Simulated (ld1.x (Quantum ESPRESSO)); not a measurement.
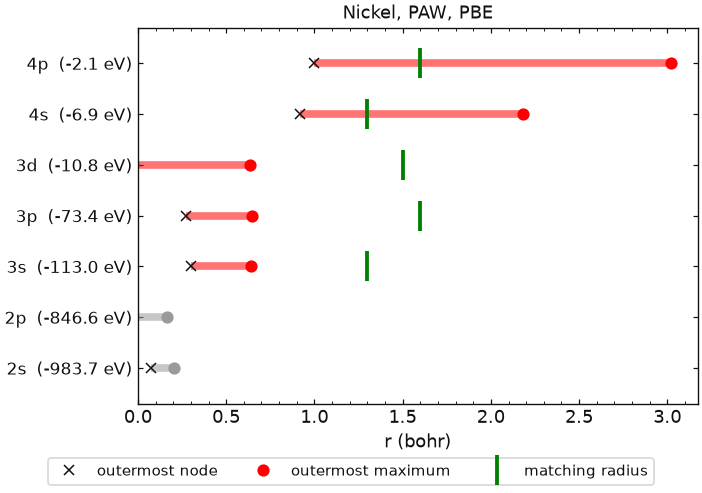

Figure 1. Outer shells of the all-electron reference atom: each bar runs from the outermost node (or the nucleus) to the outermost maximum of u(r); the tick is the radius chosen for the pseudo-wave. Shells without a tick have no pseudo-wave of their own. Levels, nodes and maxima are from ld1.x, scalar-relativistic.

- Radii against the shells: 3s: 1.30 bohr, outside the maximum; 3p: 1.60 bohr, outside the maximum; 3d: 1.50 bohr, outside the maximum; 4s: 1.30 bohr, between node and maximum; 4p: 1.60 bohr, between node and maximum. The p channel couldn't be tested for ghost states or cutoffs, since the overlap operator isn't positive definite there.

**Pseudopotential generation for Ni**

- system: nickel (Ni, Z = 28), core [Ne], reference valence 3s2 3p6 3d8 4s1 4p1, valence charge 18.
- method: PAW potential, PBE, scalar-relativistic, made with ld1.x (Quantum ESPRESSO) 7.5

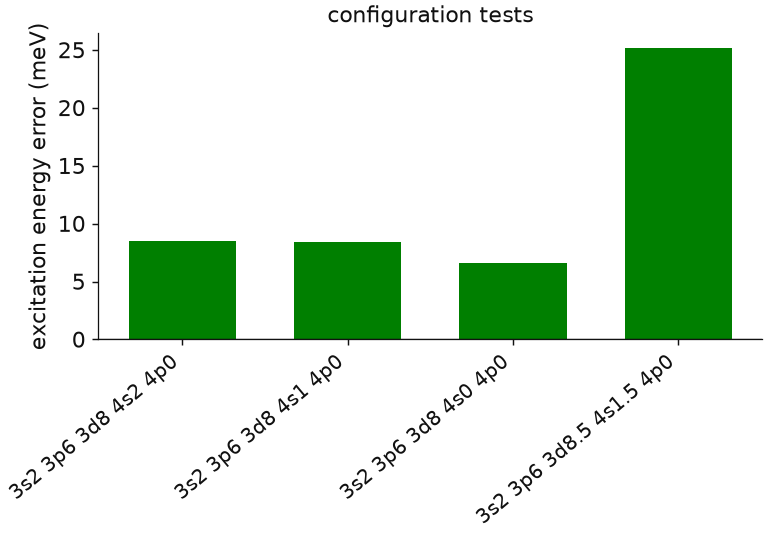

Figure 2. Errors, all-electron minus pseudo, of the energies of valence configurations relative to the unpolarised reference 3s2 3p6 3d8 4s1 4p1. Not all tests gave a result: test run stopped at test 5 of 7 (negative rho).

- Worst configuration: 3s2 3p6 3d8.5 4s1.5 4p0 (neutral): the error is +25 meV on an all-electron energy of -5.78 eV relative to the reference, or 0.44 %.
- Errors in meV: 3s2 3p6 3d8 4s2 4p0: +8.5; 3s2 3p6 3d8 4s1 4p0: +8.4; 3s2 3p6 3d8 4s0 4p0: +6.6; 3s2 3p6 3d8.5 4s1.5 4p0: +25. The potential isn't sound: its overlap operator has a negative eigenvalue, -1.6.

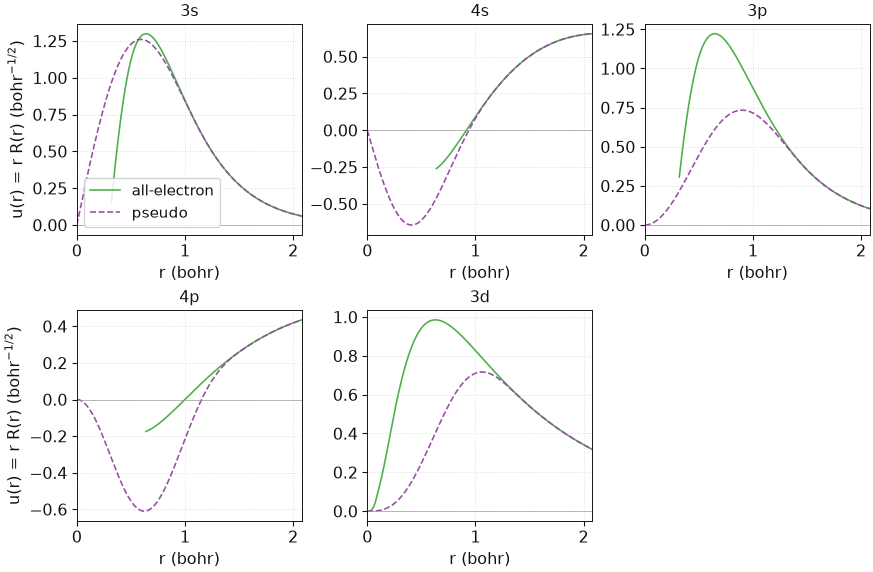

Figure 3. Pseudo-waves (dashed) against the all-electron radial functions (solid). The innermost oscillations of some all-electron curves aren't drawn. Reference configuration 3s2 3p6 3d8 4s1 4p1.

- Matching radii: 3s at 1.30 bohr; 4s at 1.30 bohr; 3p at 1.60 bohr; 4p at 1.60 bohr; 3d at 1.50 bohr. The curves merge smoothly, so the plot gives these only roughly.
- Nodes of the pseudo-waves: 3s has no node; 4s has a node at about 0.9 bohr; 3p has no node; 4p has a node at about 1.2 bohr; 3d has no node. A node in 4s and 4p is allowed, since a lower shell of the same l is also in the valence.

Input and output of the run follow.

## Input file
```
 &input
   title='Ni', zed=28., rel=1, dft='PBE', iswitch=3,
   config='[Ar] 3d8 4s1 4p1',
   nld=3, rlderiv=1.75, eminld=-10.0, emaxld=5.0, deld=0.04
 /
 &inputp
   pseudotype=3, lpaw=.true., tm=.true., lloc=-2, rcloc=0.95,
   nlcc=.true., new_core_ps=.true.,
   which_augfun='BESSEL', rmatch_augfun=0.85,
   file_pseudopw='Ni.UPF', file_wfcaegen='ae.wfc', file_wfcncgen='nc.wfc', file_beta='beta', file_chi='chi', file_wfcusgen='us.wfc'
 /
6
3S  1  0   2.00   0.00  1.20  1.30  0.0
4S  2  0   1.00   0.00  1.20  1.30  0.0
3P  2  1   6.00   0.00  1.20  1.60  0.0
4P  3  1   1.00   0.00  1.20  1.60  0.0
3D  3  2   8.00   0.00  0.90  1.50  0.0
3D  3  2   0.00   1.45  0.90  1.50  0.0
 &test
   configts(1)='3s2 3p6 3d8 4s1 4p1'
 /
```

## Input of the test run
```
 &input
   title='Ni', zed=28., rel=1, dft='PBE', iswitch=2,
   config='[Ar] 3d8 4s1 4p1'
 /
 &test
   file_pseudo='Ni.UPF', nconf=8,
   configts(1)='3s2 3p6 3d8 4s1 4p1',
   configts(2)='3s2 3p6 3d8 4s2 4p0',
   configts(3)='3s2 3p6 3d8 4s1 4p0',
   configts(4)='3s2 3p6 3d8 4s0 4p0',
   configts(5)='3s2 3p6 3d8.5 4s1.5 4p0',
   configts(6)='3s2 3p6 3d7 4s2 4p1',
   configts(7)='3s2 3p6 3d8 4s1.5 4p0',
   configts(8)='3s2 3p6 3d8 4s0 4p2'
 /
```

Run as:
```bash
ld1.x < Ni.in > Ni.out
```

## The program's output
```
     Program LD1 v.7.5
     --------------------------- All-electron run ----------------------------

     Ni
     scalar relativistic calculation

     atomic number is 28.00
     dft =PBE   lsd =0 sic =0 latt =0  beta=0.20 tr2=1.0E-14
     Exchange-correlation= PBE
                           (   1   4   3   4   0   0   0)
     mesh =1195 r(mesh) =  98.77016 a.u. xmin = -7.00 dx = 0.01250
     1 Ry =  13.60569312 eV, c = 137.03599908

     n l     nl                  e(Ry)          e(Ha)          e(eV)
     1 0     1S 1( 2.00)      -603.7324      -301.8662     -8214.1980
     2 0     2S 1( 2.00)       -72.3017       -36.1509      -983.7153
     2 1     2P 1( 6.00)       -62.2220       -31.1110      -846.5730
     3 0     3S 1( 2.00)        -8.3086        -4.1543      -113.0437
     3 1     3P 1( 6.00)        -5.3932        -2.6966       -73.3782
     3 2     3D 1( 8.00)        -0.7946        -0.3973       -10.8109
     4 0     4S 1( 1.00)        -0.5059        -0.2529        -6.8825
     4 1     4P 1( 1.00)        -0.1554        -0.0777        -2.1150

     final scf error:  9.6E-15 reached in  32 iterations

     Etot =   -3040.739645 Ry,   -1520.369823 Ha,  -41371.370482 eV

     Ekin =    3082.972053 Ry,    1541.486027 Ha,   41945.971663 eV
     Encl =   -7294.444877 Ry,   -3647.222438 Ha,  -99245.978498 eV
     Eh   =    1297.070766 Ry,     648.535383 Ha,   17647.546797 eV
     Exc  =    -126.337587 Ry,     -63.168794 Ha,   -1718.910444 eV

     normalization and overlap integrals

     s(1S/1S) =  1.000000  <r> =   0.0541  <r2> =    0.0039  r(max) =   0.0353
     s(2S/2S) =  1.000000  <r> =   0.2449  <r2> =    0.0708  r(max) =   0.2055
     s(2P/2P) =  1.000000  <r> =   0.2153  <r2> =    0.0569  r(max) =   0.1641
     s(3S/3S) =  1.000000  <r> =   0.7402  <r2> =    0.6330  r(max) =   0.6410
     s(3P/3P) =  1.000000  <r> =   0.7786  <r2> =    0.7161  r(max) =   0.6491
     s(3D/3D) =  1.000000  <r> =   1.0001  <r2> =    1.3460  r(max) =   0.6331
     s(4S/4S) =  1.000000  <r> =   2.7201  <r2> =    8.6261  r(max) =   2.1821
     s(4P/4P) =  1.000000  <r> =   4.0140  <r2> =   19.4228  r(max) =   3.0201

     ------------------------ End of All-electron run ------------------------

     --------------------- Generating PAW atomic setup --------------------

      Generating local potential from pseudized AE potential:
      Matching radius rcloc =   0.9500
      Enforcing V''(0)=0 (lloc=-2)

      Local pseudo, rcloc= 0.944 Estimated cut-off energy=    35.38 Ry

      Computing core charge for nlcc:

       r > 0.35 : true rho core
      Core charge pseudized with two Bessel functions
      Integrated core pseudo-charge :   7.37
      Wfc-us  3S rcutus= 1.307  Estimated cut-off energy=    32.15 Ry
      Wfc-us  4S rcutus= 1.307  Estimated cut-off energy=    66.18 Ry
      Wfc-us  3P rcutus= 1.596  Estimated cut-off energy=    34.17 Ry
      Wfc-us  4P rcutus= 1.596  Estimated cut-off energy=    64.87 Ry
      Wfc-us  3D rcutus= 1.519  Estimated cut-off energy=    50.65 Ry
      Wfc-us  3D rcutus= 1.519  Estimated cut-off energy=    90.87 Ry

     Required augmentation: BESSEL   radius:    0.850000
     Suggested rho cutoff for augmentation: 135.97 Ry

     Estimated PAW energy = -428.308041 Ryd

     The PAW screened D coefficients
     3.20937     3.16692     0.00000     0.00000     0.00000     0.00000
     3.16692     1.23555     0.00000     0.00000     0.00000     0.00000
     0.00000     0.00000    -4.04453     0.50952     0.00000     0.00000
     0.00000     0.00000     0.50952    -0.19936     0.00000     0.00000
     0.00000     0.00000     0.00000     0.00000    -1.47602    -0.91317
     0.00000     0.00000     0.00000     0.00000    -0.91317    -3.29910

     The PAW descreened D coefficients (US)
     3.56101    -0.80532     0.00000     0.00000     0.00000     0.00000
    -0.80532    -1.42258     0.00000     0.00000     0.00000     0.00000
     0.00000     0.00000    12.11044    -2.56023     0.00000     0.00000
     0.00000     0.00000    -2.56023    -3.98354     0.00000     0.00000
     0.00000     0.00000     0.00000     0.00000    11.24779     2.05562
     0.00000     0.00000     0.00000     0.00000     2.05562    -7.02629

     ------------------- End of pseudopotential generation -------------------

     --------------------------- All-electron run ----------------------------

     Ni
     scalar relativistic calculation

     atomic number is 28.00
     dft = SLA  PW   PBX  PBC   lsd =0 sic =0 latt =0  beta=0.20 tr2=1.0E-14
     Exchange-correlation=  SLA  PW   PBX  PBC
                           (   1   4   3   4   0   0   0)
     mesh =1195 r(mesh) =  98.77016 a.u. xmin = -7.00 dx = 0.01250
     1 Ry =  13.60569312 eV, c = 137.03599908

     n l     nl                  e(Ry)          e(Ha)          e(eV)
     1 0     1S 1( 2.00)      -603.7324      -301.8662     -8214.1980
     2 0     2S 1( 2.00)       -72.3017       -36.1509      -983.7153
     2 1     2P 1( 6.00)       -62.2220       -31.1110      -846.5730
     3 0     3S 1( 2.00)        -8.3086        -4.1543      -113.0437
     3 1     3P 1( 6.00)        -5.3932        -2.6966       -73.3782
     3 2     3D 1( 8.00)        -0.7946        -0.3973       -10.8109
     4 0     4S 1( 1.00)        -0.5059        -0.2529        -6.8825
     4 1     4P 1( 1.00)        -0.1554        -0.0777        -2.1150

     final scf error:  9.6E-15 reached in  32 iterations

     Etot =   -3040.739645 Ry,   -1520.369823 Ha,  -41371.370482 eV

     Ekin =    3082.972053 Ry,    1541.486027 Ha,   41945.971663 eV
     Encl =   -7294.444877 Ry,   -3647.222438 Ha,  -99245.978498 eV
     Eh   =    1297.070766 Ry,     648.535383 Ha,   17647.546797 eV
     Exc  =    -126.337587 Ry,     -63.168794 Ha,   -1718.910444 eV

     normalization and overlap integrals

     s(1S/1S) =  1.000000  <r> =   0.0541  <r2> =    0.0039  r(max) =   0.0353
     s(2S/2S) =  1.000000  <r> =   0.2449  <r2> =    0.0708  r(max) =   0.2055
     s(2P/2P) =  1.000000  <r> =   0.2153  <r2> =    0.0569  r(max) =   0.1641
     s(3S/3S) =  1.000000  <r> =   0.7402  <r2> =    0.6330  r(max) =   0.6410
     s(3P/3P) =  1.000000  <r> =   0.7786  <r2> =    0.7161  r(max) =   0.6491
     s(3D/3D) =  1.000000  <r> =   1.0001  <r2> =    1.3460  r(max) =   0.6331
     s(4S/4S) =  1.000000  <r> =   2.7201  <r2> =    8.6261  r(max) =   2.1821
     s(4P/4P) =  1.000000  <r> =   4.0140  <r2> =   19.4228  r(max) =   3.0201

     ------------------------ End of All-electron run ------------------------

     Computing logarithmic derivative in   1.75341
     Computing logarithmic derivative in   1.75341
     Computing the partial wave expansion
     R is outside the sphere for l=    0 j= 0.00
     R is outside the sphere for l=    0 j= 0.00
     R is outside the sphere for l=    1 j= 0.00
     R is outside the sphere for l=    1 j= 0.00
     R is outside the sphere for l=    2 j= 0.00
     R is outside the sphere for l=    2 j= 0.00

     ---------------------- Testing the pseudopotential ----------------------

     Ni
     scalar relativistic calculation

     atomic number is 28.00   valence charge is 18.00
     dft = SLA  PW   PBX  PBC   lsd =0 sic =0 latt =0  beta=0.20 tr2=1.0E-14
     mesh =1195 r(mesh) =  98.77016 xmin = -7.00 dx = 0.01250

     n l     nl             e AE (Ry)        e PS (Ry)    De AE-PS (Ry)
     1 0     3S   1( 2.00)       -8.30856       -8.30849       -0.00006
     2 1     3P   1( 6.00)       -5.39320       -5.39311       -0.00009
     3 2     3D   1( 8.00)       -0.79458       -0.79452       -0.00007
     2 0     4S   1( 1.00)       -0.50585       -0.50584       -0.00001
     3 1     4P   1( 1.00)       -0.15545       -0.15545       -0.00000

     eps = 4.2E-15  iter =  9

     Etot =   -3040.739645 Ry,   -1520.369823 Ha,  -41371.370482 eV
     Etotps =  -428.307853 Ry,    -214.153927 Ha,   -5827.425213 eV

     Ekin =     379.893022 Ry,     189.946511 Ha,    5168.707871 eV
     Encl =    -975.753796 Ry,    -487.876898 Ha,  -13275.806716 eV
     Ehrt =     293.890690 Ry,     146.945345 Ha,    3998.586534 eV
     Ecxc =    -126.337768 Ry,     -63.168884 Ha,   -1718.912902 eV
     (Ecc =     -41.891778 Ry,     -20.945889 Ha,    -569.966680 eV)

     ---------------------- End of pseudopotential test ----------------------
```

## Output of the test run (extracts)
```
     ---------------------- Testing the pseudopotential ----------------------

     Ni
     scalar relativistic calculation

     atomic number is 28.00   valence charge is 18.00
     dft =SLA  PW   PBX  PBC   lsd =0 sic =0 latt =0  beta=0.20 tr2=1.0E-14
     mesh =1195 r(mesh) =  98.77016 xmin = -7.00 dx = 0.01250

     n l     nl             e AE (Ry)        e PS (Ry)    De AE-PS (Ry)
     1 0     3S   1( 2.00)       -8.30856       -8.30849       -0.00006
     2 1     3P   1( 6.00)       -5.39320       -5.39311       -0.00009
     3 2     3D   1( 8.00)       -0.79458       -0.79452       -0.00007
     2 0     4S   1( 1.00)       -0.50585       -0.50584       -0.00001
     3 1     4P   1( 1.00)       -0.15545       -0.15545       -0.00000

     eps = 4.2E-15  iter =  9

     Etot =   -3040.739645 Ry,   -1520.369823 Ha,  -41371.370482 eV
     Etotps =  -428.307853 Ry,    -214.153927 Ha,   -5827.425213 eV

     Ekin =     379.893022 Ry,     189.946511 Ha,    5168.707871 eV
     Encl =    -975.753796 Ry,    -487.876898 Ha,  -13275.806716 eV
     Ehrt =     293.890690 Ry,     146.945345 Ha,    3998.586534 eV
     Ecxc =    -126.337768 Ry,     -63.168884 Ha,   -1718.912902 eV
     (Ecc =     -41.891778 Ry,     -20.945889 Ha,    -569.966680 eV)

     ---------------------- End of pseudopotential test ----------------------

     ---------------------- Testing the pseudopotential ----------------------

     Ni
     scalar relativistic calculation

     atomic number is 28.00   valence charge is 18.00
     dft =SLA  PW   PBX  PBC   lsd =0 sic =0 latt =0  beta=0.20 tr2=1.0E-14
     mesh =1195 r(mesh) =  98.77016 xmin = -7.00 dx = 0.01250

     n l     nl             e AE (Ry)        e PS (Ry)    De AE-PS (Ry)
     1 0     3S   1( 2.00)       -8.16269       -8.16244       -0.00025
     2 1     3P   1( 6.00)       -5.24690       -5.24997        0.00307
     3 2     3D   1( 8.00)       -0.65222       -0.65429        0.00207
     2 0     4S   1( 2.00)       -0.41473       -0.41464       -0.00009
     3 1     4P   1( 0.00)       -0.09004       -0.08932       -0.00072

     eps = 7.7E-15  iter = 19

     Etot =   -3041.077413 Ry,   -1520.538706 Ha,  -41375.966038 eV
     Etotps =  -428.646242 Ry,    -214.323121 Ha,   -5832.029226 eV
     dEtot_ae =      -0.337767 Ry
     dEtot_ps =      -0.338389 Ry,   Delta E=       0.000622 Ry

     Ekin =     380.679642 Ry,     190.339821 Ha,    5179.410394 eV
     Encl =    -979.240257 Ry,    -489.620129 Ha,  -13323.242432 eV
     Ehrt =     296.374711 Ry,     148.187355 Ha,    4032.383364 eV
     Ecxc =    -126.460338 Ry,     -63.230169 Ha,   -1720.580552 eV
     (Ecc =     -41.891778 Ry,     -20.945889 Ha,    -569.966680 eV)

     ---------------------- End of pseudopotential test ----------------------

     ---------------------- Testing the pseudopotential ----------------------

     Ni
     scalar relativistic calculation

     atomic number is 28.00   valence charge is 18.00
     dft =SLA  PW   PBX  PBC   lsd =0 sic =0 latt =0  beta=0.20 tr2=1.0E-14
     mesh =1195 r(mesh) =  98.77016 xmin = -7.00 dx = 0.01250

     n l     nl             e AE (Ry)        e PS (Ry)    De AE-PS (Ry)
     1 0     3S   1( 2.00)       -8.83216       -8.83168       -0.00048
     2 1     3P   1( 6.00)       -5.91742       -5.92039        0.00298
     3 2     3D   1( 8.00)       -1.31740       -1.31941        0.00201
     2 0     4S   1( 1.00)       -0.96899       -0.96896       -0.00003
     3 1     4P   1( 0.00)       -0.55731       -0.55525       -0.00206

     eps = 6.2E-16  iter = 14

     Etot =   -3040.392221 Ry,   -1520.196111 Ha,  -41366.643535 eV
     Etotps =  -427.961050 Ry,    -213.980525 Ha,   -5822.706715 eV
     dEtot_ae =       0.347424 Ry
     dEtot_ps =       0.346803 Ry,   Delta E=       0.000621 Ry

     Ekin =     380.066161 Ry,     190.033080 Ha,    5171.063549 eV
     Encl =    -966.706527 Ry,    -483.353264 Ha,  -13152.712347 eV
     Ehrt =     284.746173 Ry,     142.373087 Ha,    3874.169053 eV
     Ecxc =    -126.066857 Ry,     -63.033429 Ha,   -1715.226971 eV
     (Ecc =     -41.891778 Ry,     -20.945889 Ha,    -569.966680 eV)

     ---------------------- End of pseudopotential test ----------------------

     ---------------------- Testing the pseudopotential ----------------------

     Ni
     scalar relativistic calculation

     atomic number is 28.00   valence charge is 18.00
     dft =SLA  PW   PBX  PBC   lsd =0 sic =0 latt =0  beta=0.20 tr2=1.0E-14
     mesh =1195 r(mesh) =  98.77016 xmin = -7.00 dx = 0.01250

     n l     nl             e AE (Ry)        e PS (Ry)    De AE-PS (Ry)
     1 0     3S   1( 2.00)       -9.60968       -9.60869       -0.00098
     2 1     3P   1( 6.00)       -6.69549       -6.69809        0.00259
     3 2     3D   1( 8.00)       -2.08483       -2.08653        0.00170
     2 0     4S   1( 0.00)       -1.59120       -1.59125        0.00005
     3 1     4P   1( 0.00)       -1.10409       -1.10280       -0.00129

     eps = 5.5E-15  iter = 14

     Etot =   -3039.116953 Ry,   -1519.558476 Ha,  -41349.292622 eV
     Etotps =  -426.685642 Ry,    -213.342821 Ha,   -5805.353910 eV
     dEtot_ae =       1.622693 Ry
     dEtot_ps =       1.622211 Ry,   Delta E=       0.000482 Ry

     Ekin =     378.866455 Ry,     189.433228 Ha,    5154.740722 eV
     Encl =    -951.866594 Ry,    -475.933297 Ha,  -12950.804770 eV
     Ehrt =     271.962388 Ry,     135.981194 Ha,    3700.236787 eV
     Ecxc =    -125.647891 Ry,     -62.823946 Ha,   -1709.526648 eV
     (Ecc =     -41.891778 Ry,     -20.945889 Ha,    -569.966680 eV)

     ---------------------- End of pseudopotential test ----------------------

     ---------------------- Testing the pseudopotential ----------------------

     Ni
     scalar relativistic calculation

     atomic number is 28.00   valence charge is 18.00
     dft =SLA  PW   PBX  PBC   lsd =0 sic =0 latt =0  beta=0.20 tr2=1.0E-14
     mesh =1195 r(mesh) =  98.77016 xmin = -7.00 dx = 0.01250

     n l     nl             e AE (Ry)        e PS (Ry)    De AE-PS (Ry)
     1 0     3S   1( 2.00)       -7.96282       -7.96109       -0.00172
     2 1     3P   1( 6.00)       -5.05242       -5.05646        0.00404
     3 2     3D   1( 8.50)       -0.48391       -0.48647        0.00256
     2 0     4S   1( 1.50)       -0.37029       -0.37021       -0.00008
     3 1     4P   1( 0.00)       -0.07149       -0.07248        0.00099

     eps = 3.4E-15  iter = 15

     Etot =   -3041.164337 Ry,   -1520.582169 Ha,  -41377.148706 eV
     Etotps =  -428.734397 Ry,    -214.367198 Ha,   -5833.228635 eV
     dEtot_ae =      -0.424692 Ry
     dEtot_ps =      -0.426544 Ry,   Delta E=       0.001852 Ry

     Ekin =     381.071370 Ry,     190.535685 Ha,    5184.740113 eV
     Encl =    -982.582141 Ry,    -491.291070 Ha,  -13368.711073 eV
     Ehrt =     299.483876 Ry,     149.741938 Ha,    4074.685708 eV
     Ecxc =    -126.707502 Ry,     -63.353751 Ha,   -1723.943384 eV
     (Ecc =     -41.891778 Ry,     -20.945889 Ha,    -569.966680 eV)

     ---------------------- End of pseudopotential test ----------------------
```

## Results in brief

- outcome: generated, but the overlap operator is not positive, so unusable
- configuration tests: test run stopped at test 5 of 7 (negative rho)
- lowest eigenvalue of the overlap operator S in a Bessel basis (separate test): -1.6 (p channel); it is negative, so in a basis up to 400 Ry S is not positive definite
- largest excitation error among the tests solved: +25 meV (all-electron minus pseudo) for 3s2 3p6 3d8.5 4s1.5 4p0
- range over which the phases arctan(r u′/u) at the test radius agree within 0.05 rad (a looser test near the poles than one of phase shifts): s: over the whole range computed; d: up to about 4.4 Ry; p: not judged
- hardware: 1 CPU thread, shared host
- wall time: 2.2 s

## Notes

The p channel couldn't be tested for ghost states or cutoffs, since the overlap operator isn't positive definite there.
